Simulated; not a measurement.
GeH2ClO (SMILES [O][GeH2][Cl]): the energy, rung by rung

GeH2ClO: 5 atoms, total charge 0, spin state doublet. SMILES: `[O][GeH2][Cl]`. The shape was relaxed beforehand at wB97X-V/def2-SVP.

Each level gives the adiabatic ionisation energy (to the singlet cation, shapes relaxed at wB97X-V/def2-SVP, no zero-point term) (eV). The values are calculated.

```
               level                    kind  program  value (eV)  CPU time (all runs)
      UHF/def2-TZVPP            Hartree–Fock  unnamed        6.60                 18 s
     UPBE/def2-TZVPP                     GGA  unnamed        6.08                8.9 s
 U-r2SCAN/def2-TZVPP                meta-GGA  unnamed        6.35                 17 s
   UB3LYP/def2-TZVPP           global hybrid  unnamed        6.36                 14 s
 UPBE0-D4/def2-TZVPP           global hybrid  unnamed        6.27                 15 s
U-wB97M-V/def2-TZVPP  range-separated hybrid  unnamed        6.16                 38 s
     UMP2/def2-TZVPP     perturbation theory  unnamed        5.81                 13 s
```

All-electron rows without a relativistic Hamiltonian named are non-relativistic. The values span 5.81 to 6.60 eV. In the correlated wave-function rows the outer d shell of Ge is correlated, in sets not made for it. In so small a basis fixed costs decide the times, and correlated methods can beat functionals. Times are those of the runs behind each value, whatever else they computed, on shared processors: orders of magnitude only.

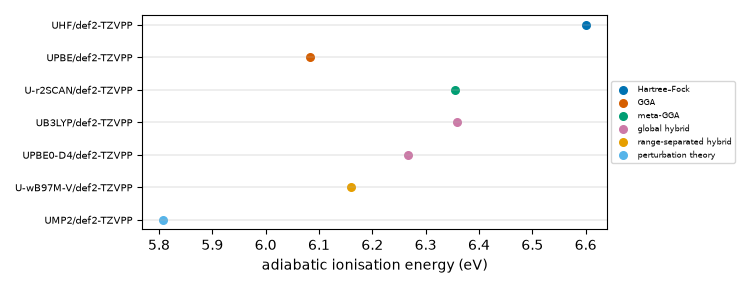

The values of the table, level by level.

Time and hardware: 14 timed runs behind this (inputs of 5 atoms) needed 1.2 to 33 s of wall time each (median 6.6 s), on one thread of Intel Xeon 6975P-C (Granite Rapids). Launch command of the longest: `dft run run.yaml --threads 1 --pin off --max-ram 3480MiB --events-out events.jsonl --progress --plain --runs-dir runs`. The hosts were shared, and the program was a development build.
